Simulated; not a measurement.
# Molecular dynamics, with input and output: BSiN3H9Cl (part 1 of 5)

The run: molecular dynamics of BSiN3H9Cl. Method and program: RKS revPBE/6-31G*.

It belongs to a series of runs on one base structure; here: dynamics from the highest image of the converged band. Figures and captions count atoms from 1; the log counts them from 0 in places.

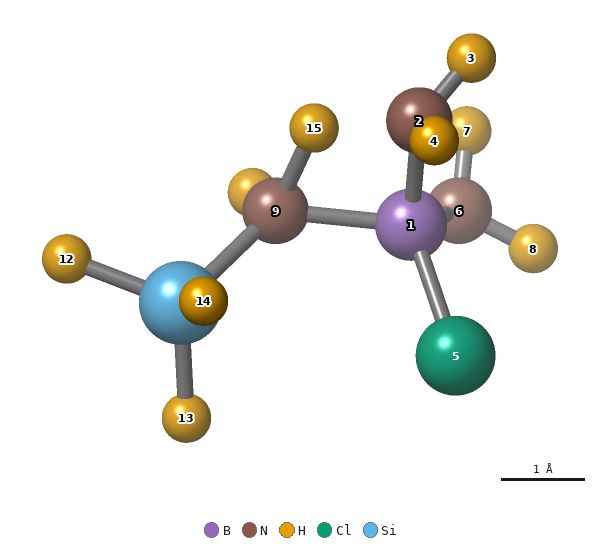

The input geometry (ball-and-stick view, seen at a tilt; atoms are numbered from 1 in the order of the input). Bond lengths as drawn: B–Cl 1.88 Å, B–N 1.49 to 1.65 Å, H–N 1.02 to 1.31 Å, H–Si 1.50 Å and N–Si 1.79 Å.

Input file:
```yaml
crystal:
  periodic: [false, false, false]
  atoms:
    - { symbol: B, position_ang: [0.024298, -0.23479, 0.434647] }
    - { symbol: "N", position_ang: [-0.621826, 0.12423, 1.889643] }
    - { symbol: H, position_ang: [-1.581669, 0.485113, 1.886454] }
    - { symbol: H, position_ang: [-0.044746, 0.723608, 2.489696] }
    - { symbol: Cl, position_ang: [1.555582, 0.80139, 0.101522] }
    - { symbol: "N", position_ang: [-0.901682, -0.29566, -0.731418] }
    - { symbol: H, position_ang: [-1.886127, -0.461853, -0.50059] }
    - { symbol: H, position_ang: [-0.854809, 0.53023, -1.331126] }
    - { symbol: "N", position_ang: [0.391727, -1.753627, 0.976426] }
    - { symbol: H, position_ang: [-0.128485, -2.434743, 0.406943] }
    - { symbol: Si, position_ang: [2.049447, -2.321145, 1.3621] }
    - { symbol: H, position_ang: [1.93714, -3.73675, 1.857354] }
    - { symbol: H, position_ang: [2.973778, -2.298982, 0.183952] }
    - { symbol: H, position_ang: [2.589486, -1.464621, 2.463614] }
    - { symbol: H, position_ang: [-0.300814, -1.1731, 1.920084] }
basis:
  gaussian: { orbitals: "6-31G*" }
hamiltonian:
  xc: revpbe
md:
  timestep: 0.5
  n_steps: 200
  ensemble: nve
  temperature: 300.0
  initial_velocities: maxwell_boltzmann
  seed: 10983
```

Launched with:
```bash
dft run input.yaml --threads 4 --pin off --max-ram 5120MiB --backend cpu --events-out ev --progress --plain --runs-dir out
```

What the program printed:
```
Engine: dft, aarch64-unknown-linux-gnu
Functional definition: revPBE
  parameter kappa = 1.245
  parameter beta = 0.06672455060314922
  exchange = pbe_x(kappa = kappa, mu = beta*pi^2/3)
  correlation = pbe_c(beta = beta)
1522 factors; their error is unknown
mean field evaluation 1: about -25674.4693 eV, gradient 8.6e1 eV
mean field evaluation 2: about -25608.7482 eV, gradient 1.7e2 eV
mean field evaluation 4: about -25688.6252 eV, gradient 1.5e1 eV
mean field evaluation 8: about -25689.0853 eV, gradient 1.6e-1 eV
mean field evaluation 16: about -25688.9974 eV, gradient 3.5e-3 eV
mean field -25688.99735427 eV, -944.0532401416 hartree, gradient 2.8e-5 eV, S^2 0.000000; 0 other end points of the search recorded, 0 dependent functions left out
the calculation of the forces begins
reference -25688.99740003 eV, -944.0532418234 hartree; 33, 33 occupied and 83, 83 virtual orbitals, 1522 factors
md step     0: t =     0.00 fs  T =   300.0 K  F+E_penalty+E_count = -25688.99735427 eV  E_kin = 0.504114 eV  conserved = -25688.49324027 eV  (30 SCF iters)
these checks for a lower state are left out or cut short: starts, cluster_reference, orbital_swaps, neighbouring_geometries, increment
1522 factors; their error is unknown
mean field -25688.98769400 eV, -944.0528851334 hartree, gradient 2.1e-5 eV, S^2 0.000000; 0 other end points of the search recorded, 0 dependent functions left out
the calculation of the forces begins
reference -25688.98773975 eV, -944.0528868147 hartree; 33, 33 occupied and 83, 83 virtual orbitals, 1522 factors
md step     1: t =     0.50 fs  T =   294.4 K  F+E_penalty+E_count = -25688.98769400 eV  E_kin = 0.494634 eV  conserved = -25688.49305960 eV  (32 SCF iters)
[... from here on the SCF iterations and repeated set-up lines of each step are left out, up to the last step ...]
md step     2: t =     1.00 fs  T =   278.7 K  F+E_penalty+E_count = -25688.96102622 eV  E_kin = 0.468399 eV  conserved = -25688.49262738 eV  (32 SCF iters)
md step     3: t =     1.50 fs  T =   257.0 K  F+E_penalty+E_count = -25688.92401827 eV  E_kin = 0.431930 eV  conserved = -25688.49208849 eV  (32 SCF iters)
md step     4: t =     2.00 fs  T =   234.1 K  F+E_penalty+E_count = -25688.88500742 eV  E_kin = 0.393376 eV  conserved = -25688.49163108 eV  (32 SCF iters)
md step     5: t =     2.50 fs  T =   214.1 K  F+E_penalty+E_count = -25688.85109614 eV  E_kin = 0.359696 eV  conserved = -25688.49139970 eV  (32 SCF iters)
md step     6: t =     3.00 fs  T =   199.1 K  F+E_penalty+E_count = -25688.82591228 eV  E_kin = 0.334485 eV  conserved = -25688.49142772 eV  (32 SCF iters)
md step     7: t =     3.50 fs  T =   188.9 K  F+E_penalty+E_count = -25688.80908937 eV  E_kin = 0.317462 eV  conserved = -25688.49162753 eV  (32 SCF iters)
md step     8: t =     4.00 fs  T =   181.9 K  F+E_penalty+E_count = -25688.79756381 eV  E_kin = 0.305707 eV  conserved = -25688.49185724 eV  (32 SCF iters)
md step     9: t =     4.50 fs  T =   176.0 K  F+E_penalty+E_count = -25688.78774450 eV  E_kin = 0.295746 eV  conserved = -25688.49199843 eV  (32 SCF iters)
md step    10: t =     5.00 fs  T =   169.8 K  F+E_penalty+E_count = -25688.77737012 eV  E_kin = 0.285369 eV  conserved = -25688.49200112 eV  (32 SCF iters)
md step    11: t =     5.50 fs  T =   163.3 K  F+E_penalty+E_count = -25688.76633624 eV  E_kin = 0.274450 eV  conserved = -25688.49188619 eV  (32 SCF iters)
md step    12: t =     6.00 fs  T =   157.5 K  F+E_penalty+E_count = -25688.75640284 eV  E_kin = 0.264677 eV  conserved = -25688.49172563 eV  (32 SCF iters)
md step    13: t =     6.50 fs  T =   153.8 K  F+E_penalty+E_count = -25688.75007021 eV  E_kin = 0.258454 eV  conserved = -25688.49161630 eV  (32 SCF iters)
md step    14: t =     7.00 fs  T =   153.2 K  F+E_penalty+E_count = -25688.74906814 eV  E_kin = 0.257426 eV  conserved = -25688.49164178 eV  (32 SCF iters)
md step    15: t =     7.50 fs  T =   155.4 K  F+E_penalty+E_count = -25688.75303521 eV  E_kin = 0.261196 eV  conserved = -25688.49183915 eV  (32 SCF iters)
md step    16: t =     8.00 fs  T =   158.8 K  F+E_penalty+E_count = -25688.75896699 eV  E_kin = 0.266797 eV  conserved = -25688.49216949 eV  (32 SCF iters)
md step    17: t =     8.50 fs  T =   160.3 K  F+E_penalty+E_count = -25688.76184004 eV  E_kin = 0.269318 eV  conserved = -25688.49252190 eV  (32 SCF iters)
md step    18: t =     9.00 fs  T =   156.9 K  F+E_penalty+E_count = -25688.75634431 eV  E_kin = 0.263594 eV  conserved = -25688.49275005 eV  (32 SCF iters)
md step    19: t =     9.50 fs  T =   146.6 K  F+E_penalty+E_count = -25688.73915076 eV  E_kin = 0.246422 eV  conserved = -25688.49272866 eV  (31 SCF iters)
md step    20: t =    10.00 fs  T =   130.0 K  F+E_penalty+E_count = -25688.71082937 eV  E_kin = 0.218418 eV  conserved = -25688.49241151 eV  (32 SCF iters)
md step    21: t =    10.50 fs  T =   109.9 K  F+E_penalty+E_count = -25688.67652384 eV  E_kin = 0.184656 eV  conserved = -25688.49186753 eV  (31 SCF iters)
md step    22: t =    11.00 fs  T =    91.4 K  F+E_penalty+E_count = -25688.64482282 eV  E_kin = 0.153545 eV  conserved = -25688.49127803 eV  (32 SCF iters)
md step    23: t =    11.50 fs  T =    79.8 K  F+E_penalty+E_count = -25688.62493979 eV  E_kin = 0.134072 eV  conserved = -25688.49086818 eV  (32 SCF iters)
md step    24: t =    12.00 fs  T =    78.8 K  F+E_penalty+E_count = -25688.62325528 eV  E_kin = 0.132456 eV  conserved = -25688.49079957 eV  (32 SCF iters)
md step    25: t =    12.50 fs  T =    89.1 K  F+E_penalty+E_count = -25688.64086190 eV  E_kin = 0.149779 eV  conserved = -25688.49108339 eV  (32 SCF iters)
md step    26: t =    13.00 fs  T =   108.2 K  F+E_penalty+E_count = -25688.67338298 eV  E_kin = 0.181800 eV  conserved = -25688.49158261 eV  (32 SCF iters)
md step    27: t =    13.50 fs  T =   131.5 K  F+E_penalty+E_count = -25688.71304350 eV  E_kin = 0.220949 eV  conserved = -25688.49209479 eV  (32 SCF iters)
md step    28: t =    14.00 fs  T =   154.3 K  F+E_penalty+E_count = -25688.75177402 eV  E_kin = 0.259323 eV  conserved = -25688.49245082 eV  (33 SCF iters)
md step    29: t =    14.50 fs  T =   173.4 K  F+E_penalty+E_count = -25688.78386600 eV  E_kin = 0.291294 eV  conserved = -25688.49257170 eV  (33 SCF iters)
md step    30: t =    15.00 fs  T =   187.3 K  F+E_penalty+E_count = -25688.80727940 eV  E_kin = 0.314807 eV  conserved = -25688.49247216 eV  (33 SCF iters)
md step    31: t =    15.50 fs  T =   197.1 K  F+E_penalty+E_count = -25688.82346597 eV  E_kin = 0.331226 eV  conserved = -25688.49224003 eV  (33 SCF iters)
md step    32: t =    16.00 fs  T =   204.7 K  F+E_penalty+E_count = -25688.83603594 eV  E_kin = 0.344037 eV  conserved = -25688.49199936 eV  (33 SCF iters)
md step    33: t =    16.50 fs  T =   212.4 K  F+E_penalty+E_count = -25688.84884405 eV  E_kin = 0.356977 eV  conserved = -25688.49186716 eV  (32 SCF iters)
md step    34: t =    17.00 fs  T =   221.6 K  F+E_penalty+E_count = -25688.86419916 eV  E_kin = 0.372296 eV  conserved = -25688.49190347 eV  (32 SCF iters)
md step    35: t =    17.50 fs  T =   232.0 K  F+E_penalty+E_count = -25688.88195043 eV  E_kin = 0.389874 eV  conserved = -25688.49207627 eV  (32 SCF iters)
md step    36: t =    18.00 fs  T =   242.6 K  F+E_penalty+E_count = -25688.89997895 eV  E_kin = 0.407717 eV  conserved = -25688.49226210 eV  (32 SCF iters)
md step    37: t =    18.50 fs  T =   252.2 K  F+E_penalty+E_count = -25688.91604629 eV  E_kin = 0.423746 eV  conserved = -25688.49230032 eV  (32 SCF iters)
md step    38: t =    19.00 fs  T =   260.7 K  F+E_penalty+E_count = -25688.93013324 eV  E_kin = 0.438037 eV  conserved = -25688.49209600 eV  (32 SCF iters)
md step    39: t =    19.50 fs  T =   270.2 K  F+E_penalty+E_count = -25688.94575959 eV  E_kin = 0.454050 eV  conserved = -25688.49170965 eV  (32 SCF iters)
md step    40: t =    20.00 fs  T =   284.2 K  F+E_penalty+E_count = -25688.96899152 eV  E_kin = 0.477634 eV  conserved = -25688.49135772 eV  (32 SCF iters)
md step    41: t =    20.50 fs  T =   305.8 K  F+E_penalty+E_count = -25689.00521097 eV  E_kin = 0.513927 eV  conserved = -25688.49128352 eV  (32 SCF iters)
md step    42: t =    21.00 fs  T =   335.6 K  F+E_penalty+E_count = -25689.05554193 eV  E_kin = 0.563956 eV  conserved = -25688.49158613 eV  (32 SCF iters)
md step    43: t =    21.50 fs  T =   370.9 K  F+E_penalty+E_count = -25689.11538210 eV  E_kin = 0.623227 eV  conserved = -25688.49215542 eV  (32 SCF iters)
md step    44: t =    22.00 fs  T =   406.6 K  F+E_penalty+E_count = -25689.17600115 eV  E_kin = 0.683241 eV  conserved = -25688.49275991 eV  (32 SCF iters)
md step    45: t =    22.50 fs  T =   437.3 K  F+E_penalty+E_count = -25689.22801652 eV  E_kin = 0.734829 eV  conserved = -25688.49318715 eV  (32 SCF iters)
md step    46: t =    23.00 fs  T =   459.0 K  F+E_penalty+E_count = -25689.26469854 eV  E_kin = 0.771372 eV  conserved = -25688.49332683 eV  (32 SCF iters)
md step    47: t =    23.50 fs  T =   470.5 K  F+E_penalty+E_count = -25689.28377537 eV  E_kin = 0.790597 eV  conserved = -25688.49317872 eV  (32 SCF iters)
md step    48: t =    24.00 fs  T =   473.0 K  F+E_penalty+E_count = -25689.28755411 eV  E_kin = 0.794741 eV  conserved = -25688.49281265 eV  (32 SCF iters)
md step    49: t =    24.50 fs  T =   469.9 K  F+E_penalty+E_count = -25689.28186654 eV  E_kin = 0.789533 eV  conserved = -25688.49233334 eV  (32 SCF iters)
md step    50: t =    25.00 fs  T =   465.7 K  F+E_penalty+E_count = -25689.27439418 eV  E_kin = 0.782536 eV  conserved = -25688.49185816 eV  (32 SCF iters)
md step    51: t =    25.50 fs  T =   464.9 K  F+E_penalty+E_count = -25689.27274389 eV  E_kin = 0.781237 eV  conserved = -25688.49150713 eV  (32 SCF iters)
md step    52: t =    26.00 fs  T =   470.8 K  F+E_penalty+E_count = -25689.28250481 eV  E_kin = 0.791118 eV  conserved = -25688.49138652 eV  (31 SCF iters)
md step    53: t =    26.50 fs  T =   484.4 K  F+E_penalty+E_count = -25689.30558315 eV  E_kin = 0.814024 eV  conserved = -25688.49155912 eV  (31 SCF iters)
md step    54: t =    27.00 fs  T =   504.2 K  F+E_penalty+E_count = -25689.33929595 eV  E_kin = 0.847294 eV  conserved = -25688.49200220 eV  (31 SCF iters)
md step    55: t =    27.50 fs  T =   526.2 K  F+E_penalty+E_count = -25689.37684599 eV  E_kin = 0.884271 eV  conserved = -25688.49257470 eV  (30 SCF iters)
md step    56: t =    28.00 fs  T =   545.5 K  F+E_penalty+E_count = -25689.40962650 eV  E_kin = 0.916601 eV  conserved = -25688.49302592 eV  (30 SCF iters)
md step    57: t =    28.50 fs  T =   558.2 K  F+E_penalty+E_count = -25689.43109358 eV  E_kin = 0.938001 eV  conserved = -25688.49309231 eV  (30 SCF iters)
md step    58: t =    29.00 fs  T =   564.1 K  F+E_penalty+E_count = -25689.44063636 eV  E_kin = 0.947955 eV  conserved = -25688.49268184 eV  (31 SCF iters)
md step    59: t =    29.50 fs  T =   566.9 K  F+E_penalty+E_count = -25689.44470211 eV  E_kin = 0.952672 eV  conserved = -25688.49202994 eV  (32 SCF iters)
md step    60: t =    30.00 fs  T =   572.2 K  F+E_penalty+E_count = -25689.45309002 eV  E_kin = 0.961474 eV  conserved = -25688.49161580 eV  (31 SCF iters)
md step    61: t =    30.50 fs  T =   583.3 K  F+E_penalty+E_count = -25689.47188576 eV  E_kin = 0.980096 eV  conserved = -25688.49178931 eV  (30 SCF iters)
md step    62: t =    31.00 fs  T =   598.6 K  F+E_penalty+E_count = -25689.49836470 eV  E_kin = 1.005903 eV  conserved = -25688.49246199 eV  (31 SCF iters)
md step    63: t =    31.50 fs  T =   612.4 K  F+E_penalty+E_count = -25689.52224409 eV  E_kin = 1.029044 eV  conserved = -25688.49320025 eV  (31 SCF iters)
md step    64: t =    32.00 fs  T =   618.0 K  F+E_penalty+E_count = -25689.53202747 eV  E_kin = 1.038436 eV  conserved = -25688.49359191 eV  (31 SCF iters)
md step    65: t =    32.50 fs  T =   611.6 K  F+E_penalty+E_count = -25689.52125881 eV  E_kin = 1.027768 eV  conserved = -25688.49349087 eV  (31 SCF iters)
md step    66: t =    33.00 fs  T =   593.9 K  F+E_penalty+E_count = -25689.49101564 eV  E_kin = 0.998023 eV  conserved = -25688.49299239 eV  (31 SCF iters)
md step    67: t =    33.50 fs  T =   569.2 K  F+E_penalty+E_count = -25689.44868936 eV  E_kin = 0.956390 eV  conserved = -25688.49229927 eV  (31 SCF iters)
md step    68: t =    34.00 fs  T =   543.5 K  F+E_penalty+E_count = -25689.40493947 eV  E_kin = 0.913324 eV  conserved = -25688.49161504 eV  (31 SCF iters)
md step    69: t =    34.50 fs  T =   523.3 K  F+E_penalty+E_count = -25689.37045819 eV  E_kin = 0.879356 eV  conserved = -25688.49110207 eV  (31 SCF iters)
md step    70: t =    35.00 fs  T =   513.2 K  F+E_penalty+E_count = -25689.35330754 eV  E_kin = 0.862435 eV  conserved = -25688.49087218 eV  (31 SCF iters)
md step    71: t =    35.50 fs  T =   515.4 K  F+E_penalty+E_count = -25689.35707340 eV  E_kin = 0.866092 eV  conserved = -25688.49098178 eV  (31 SCF iters)
md step    72: t =    36.00 fs  T =   528.8 K  F+E_penalty+E_count = -25689.37996073 eV  E_kin = 0.888539 eV  conserved = -25688.49142142 eV  (31 SCF iters)
md step    73: t =    36.50 fs  T =   549.2 K  F+E_penalty+E_count = -25689.41500166 eV  E_kin = 0.922899 eV  conserved = -25688.49210237 eV  (31 SCF iters)
md step    74: t =    37.00 fs  T =   570.5 K  F+E_penalty+E_count = -25689.45157602 eV  E_kin = 0.958730 eV  conserved = -25688.49284587 eV  (31 SCF iters)
md step    75: t =    37.50 fs  T =   586.1 K  F+E_penalty+E_count = -25689.47833547 eV  E_kin = 0.984937 eV  conserved = -25688.49339876 eV  (31 SCF iters)
md step    76: t =    38.00 fs  T =   591.3 K  F+E_penalty+E_count = -25689.48717807 eV  E_kin = 0.993671 eV  conserved = -25688.49350719 eV  (31 SCF iters)
md step    77: t =    38.50 fs  T =   585.6 K  F+E_penalty+E_count = -25689.47701978 eV  E_kin = 0.983949 eV  conserved = -25688.49307036 eV  (31 SCF iters)
md step    78: t =    39.00 fs  T =   572.9 K  F+E_penalty+E_count = -25689.45505408 eV  E_kin = 0.962758 eV  conserved = -25688.49229576 eV  (31 SCF iters)
md step    79: t =    39.50 fs  T =   560.4 K  F+E_penalty+E_count = -25689.43334820 eV  E_kin = 0.941674 eV  conserved = -25688.49167389 eV  (31 SCF iters)
md step    80: t =    40.00 fs  T =   553.3 K  F+E_penalty+E_count = -25689.42145579 eV  E_kin = 0.929810 eV  conserved = -25688.49164591 eV  (30 SCF iters)
md step    81: t =    40.50 fs  T =   552.1 K  F+E_penalty+E_count = -25689.41998125 eV  E_kin = 0.927772 eV  conserved = -25688.49220953 eV  (30 SCF iters)
md step    82: t =    41.00 fs  T =   552.1 K  F+E_penalty+E_count = -25689.42060478 eV  E_kin = 0.927686 eV  conserved = -25688.49291896 eV  (32 SCF iters)
md step    83: t =    41.50 fs  T =   547.1 K  F+E_penalty+E_count = -25689.41256529 eV  E_kin = 0.919280 eV  conserved = -25688.49328529 eV  (32 SCF iters)
md step    84: t =    42.00 fs  T =   533.7 K  F+E_penalty+E_count = -25689.38996351 eV  E_kin = 0.896836 eV  conserved = -25688.49312719 eV  (32 SCF iters)
md step    85: t =    42.50 fs  T =   513.1 K  F+E_penalty+E_count = -25689.35476358 eV  E_kin = 0.862181 eV  conserved = -25688.49258227 eV  (32 SCF iters)
md step    86: t =    43.00 fs  T =   489.8 K  F+E_penalty+E_count = -25689.31499391 eV  E_kin = 0.823070 eV  conserved = -25688.49192398 eV  (32 SCF iters)
md step    87: t =    43.50 fs  T =   469.7 K  F+E_penalty+E_count = -25689.28068566 eV  E_kin = 0.789291 eV  conserved = -25688.49139462 eV  (32 SCF iters)
md step    88: t =    44.00 fs  T =   457.6 K  F+E_penalty+E_count = -25689.26007074 eV  E_kin = 0.768935 eV  conserved = -25688.49113594 eV  (32 SCF iters)
md step    89: t =    44.50 fs  T =   455.9 K  F+E_penalty+E_count = -25689.25723010 eV  E_kin = 0.766041 eV  conserved = -25688.49118874 eV  (31 SCF iters)
md step    90: t =    45.00 fs  T =   464.1 K  F+E_penalty+E_count = -25689.27131630 eV  E_kin = 0.779796 eV  conserved = -25688.49152056 eV  (31 SCF iters)
md step    91: t =    45.50 fs  T =   479.0 K  F+E_penalty+E_count = -25689.29700666 eV  E_kin = 0.804956 eV  conserved = -25688.49205030 eV  (31 SCF iters)
md step    92: t =    46.00 fs  T =   495.8 K  F+E_penalty+E_count = -25689.32581667 eV  E_kin = 0.833156 eV  conserved = -25688.49266072 eV  (31 SCF iters)
md step    93: t =    46.50 fs  T =   508.7 K  F+E_penalty+E_count = -25689.34806294 eV  E_kin = 0.854864 eV  conserved = -25688.49319879 eV  (31 SCF iters)
md step    94: t =    47.00 fs  T =   512.9 K  F+E_penalty+E_count = -25689.35540524 eV  E_kin = 0.861924 eV  conserved = -25688.49348123 eV  (32 SCF iters)
md step    95: t =    47.50 fs  T =   506.1 K  F+E_penalty+E_count = -25689.34377688 eV  E_kin = 0.850440 eV  conserved = -25688.49333642 eV  (32 SCF iters)
md step    96: t =    48.00 fs  T =   489.9 K  F+E_penalty+E_count = -25689.31595574 eV  E_kin = 0.823249 eV  conserved = -25688.49270656 eV  (32 SCF iters)
md step    97: t =    48.50 fs  T =   470.4 K  F+E_penalty+E_count = -25689.28219172 eV  E_kin = 0.790417 eV  conserved = -25688.49177467 eV  (32 SCF iters)
md step    98: t =    49.00 fs  T =   455.9 K  F+E_penalty+E_count = -25689.25709599 eV  E_kin = 0.766110 eV  conserved = -25688.49098559 eV  (32 SCF iters)
md step    99: t =    49.50 fs  T =   453.5 K  F+E_penalty+E_count = -25689.25279886 eV  E_kin = 0.761995 eV  conserved = -25688.49080379 eV  (31 SCF iters)
md step   100: t =    50.00 fs  T =   464.6 K  F+E_penalty+E_count = -25689.27208499 eV  E_kin = 0.780754 eV  conserved = -25688.49133064 eV  (31 SCF iters)
md step   101: t =    50.50 fs  T =   484.8 K  F+E_penalty+E_count = -25689.30691705 eV  E_kin = 0.814718 eV  conserved = -25688.49219915 eV  (31 SCF iters)
md step   102: t =    51.00 fs  T =   506.4 K  F+E_penalty+E_count = -25689.34381743 eV  E_kin = 0.850927 eV  conserved = -25688.49289001 eV  (31 SCF iters)
md step   103: t =    51.50 fs  T =   522.8 K  F+E_penalty+E_count = -25689.37163833 eV  E_kin = 0.878524 eV  conserved = -25688.49311472 eV  (31 SCF iters)
md step   104: t =    52.00 fs  T =   531.6 K  F+E_penalty+E_count = -25689.38616442 eV  E_kin = 0.893256 eV  conserved = -25688.49290841 eV  (31 SCF iters)
md step   105: t =    52.50 fs  T =   534.1 K  F+E_penalty+E_count = -25689.38991532 eV  E_kin = 0.897430 eV  conserved = -25688.49248532 eV  (31 SCF iters)
md step   106: t =    53.00 fs  T =   533.8 K  F+E_penalty+E_count = -25689.38906096 eV  E_kin = 0.896991 eV  conserved = -25688.49207024 eV  (31 SCF iters)
md step   107: t =    53.50 fs  T =   534.5 K  F+E_penalty+E_count = -25689.38994477 eV  E_kin = 0.898130 eV  conserved = -25688.49181498 eV  (31 SCF iters)
md step   108: t =    54.00 fs  T =   538.5 K  F+E_penalty+E_count = -25689.39661688 eV  E_kin = 0.904835 eV  conserved = -25688.49178176 eV  (31 SCF iters)
md step   109: t =    54.50 fs  T =   546.2 K  F+E_penalty+E_count = -25689.40974226 eV  E_kin = 0.917785 eV  conserved = -25688.49195772 eV  (31 SCF iters)
```

Timing: the revPBE/6-31G* dynamics run behind this (15 atoms in its input) took 5.6 min of wall time on 4 threads of Arm Neoverse V1, with a peak memory of 0.19 GiB. The host was shared with other jobs. The program was a development build.
